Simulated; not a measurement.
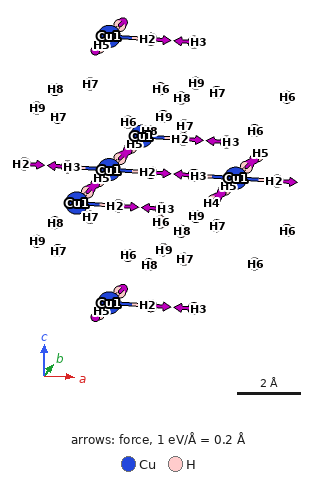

Starting geometry of crystalline CuH$_{8}$ (a generated structure, set up in P4/mmm) (coarse preliminary run) with the computed forces as purple arrows. Style: ball-and-stick. Shown: the atoms within 5.0 Å of the atom that moves most (axes of the cell of the calculation), slightly off an axis.

These are results of an electronic-structure code, DFT PBE, scalar-relativistic, plane waves, PAW, not measurements.

Input file:
```yaml
crystal:
  lattice:
    - [4.17847272, 0.0, 0.0]
    - [0.0, 4.17847272, 0.0]
    - [0.0, 0.0, 4.42196596]
  atoms:
    - { symbol: Cu, position: [0.0, 0.0, 0.0] }
    - { symbol: H, position: [0.32945416, 0.0, 0.0] }
    - { symbol: H, position: [0.67054584, 0.0, 0.0] }
    - { symbol: H, position: [0.0, 0.32945416, 0.0] }
    - { symbol: H, position: [0.0, 0.67054584, 0.0] }
    - { symbol: H, position: [0.277693, 0.5, 0.5] }
    - { symbol: H, position: [0.722307, 0.5, 0.5] }
    - { symbol: H, position: [0.5, 0.277693, 0.5] }
    - { symbol: H, position: [0.5, 0.722307, 0.5] }
basis:
  ecutwfc: 420
kpoints:
  mp_grid: { grid: [4, 4, 4] }
hamiltonian:
  xc: pbe
scf:
  occupations: { method: gaussian, width: 0.1 }
  lower_state_search: "off"
output:
  forces: true
  stress: true
  eigenvalues: true
relax:
  adjacent_minimum: "off"
  f_tol: 0.04
  max_steps: 70
  cell: { stress_tol: 0.4 }
```

Launched with:
```bash
dft run input.yaml --threads 1 --pin off --max-ram 2048MiB --backend cpu --events-out ev --progress --plain --runs-dir out
```

### What follows when this structure is relaxed?

It isn't relaxed: the largest force vector, on H atoms, is 3.45 eV/Å. The atoms end up moving mostly along the starting forces (cosine between the two patterns 1.00). The largest moves relative to the cell, 0.28 Å, are those of H2, H3, H4 and H5. H2 goes along +a. Cu stays in place. Cell: a = b 4.178 → 4.081 Å (−2.3 %), c 4.422 → 4.568 Å (+3.3 %). Volume −1.5 %. Near-neighbour distances that change, for instance: H2–H3 1.425 → 0.833 Å, Cu1–H2 1.377 → 1.624 Å. The space group stays P4/mmm (No. 123). The energy falls by 2.290 eV per cell of the calculation in 8 accepted moves (10 points after the start). The largest force component goes from 3.5 to 0.016 eV/Å. The pressure goes from 4.42 to −0.10 GPa. The line search rejected the trial step at point 7 of the run, counted from 0. At 1 point the geometry stayed and the basis and grid were re-selected for the new cell (energy shift of 1.0 meV per cell of the calculation at most each time). Cost: 47 s on 1 thread of Arm Neoverse N1 (shared host), peak memory 0.38 GiB.

Limits of the set-up: the k-point mesh may be coarse for a cell with partly filled bands.
